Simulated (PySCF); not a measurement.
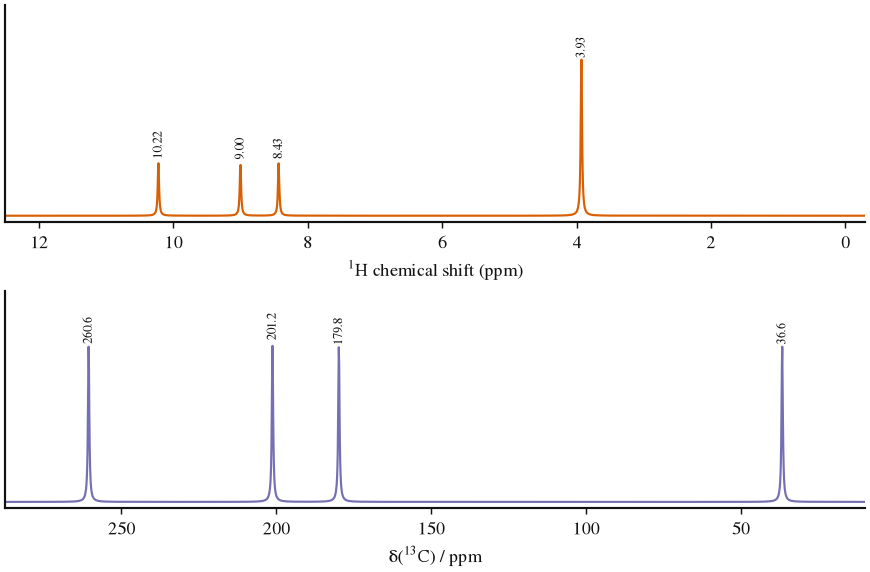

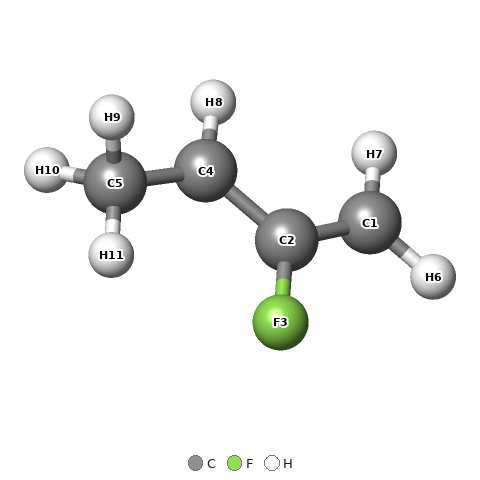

Spectrum and numbered structure of C₄H₆F⁺, SMILES C=C(F)[CH+]C. GIAO shifts, ωB97X-D/pcSseg-2, PySCF, at a PBE0-D3(BJ)/def2-SVP geometry (no frequency check), against TMS for ¹H and TMS for ¹³C computed at the same level. Gas phase, fully decoupled, line heights follow the number of nuclei, widths are arbitrary (no quadrupolar broadening); values of one conformer, averaged over methyl-type rotors and exact or near symmetry; other conformers aren't averaged in.

> Which ¹H nuclei are the least shielded, and which the most?

Least shielded: H8 at 10.22 ppm. Most shielded: H9, H10 and H11 at 3.93 ppm.

> Which atoms give which ¹³C line?

```csv
δ (ppm),nuclei,atoms
260.6,1,C4
201.2,1,C1
179.8,1,C2
36.6,1,C5
```

The wB97X-D/pcSseg-2 NMR shielding run behind this (11 atoms in its input) needed 31 s of wall time on one thread of Arm Neoverse V2, with a peak memory of 1.1 GiB. The host was shared with other jobs, which can slow a run.
